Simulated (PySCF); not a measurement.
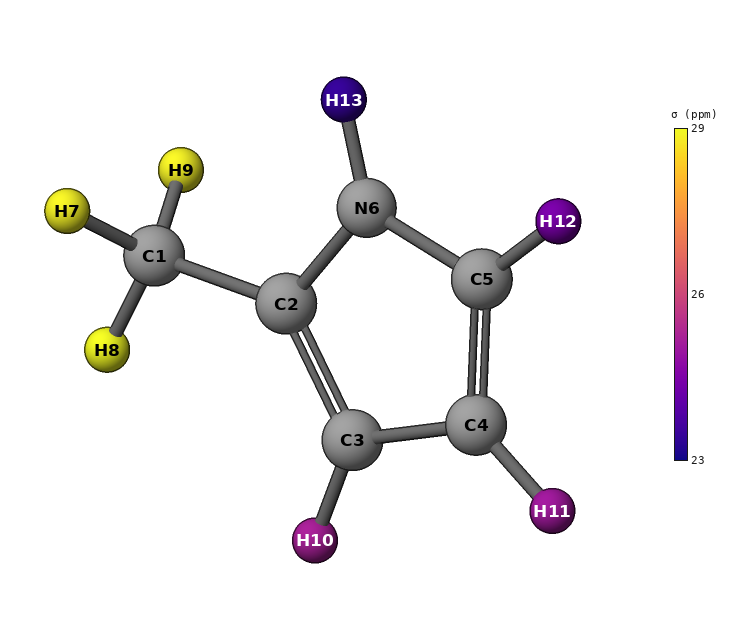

Atoms are coloured by their isotropic NMR shieldings (H only, the others grey). Computed geometry: PBE0-D3(BJ)/def2-SVP optimisation. No frequency run is at hand to confirm it as a minimum. Level of theory: GIAO PBE0/pcSseg-1 NMR shielding, non-relativistic, IEF-PCM tetrahydrofuran (PySCF 2.14.0).

Give the isotropic NMR shieldings of the H atoms atom by atom.

| atom | σ (ppm) |
| --- | --- |
| H7 | 28.88 |
| H8 | 28.97 |
| H9 | 28.88 |
| H10 | 25.22 |
| H11 | 25.07 |
| H12 | 24.45 |
| H13 | 23.45 |

The PBE0/pcSseg-1 NMR shielding run behind this (13 atoms in its input) needed 28 s on one thread (processor not recorded).
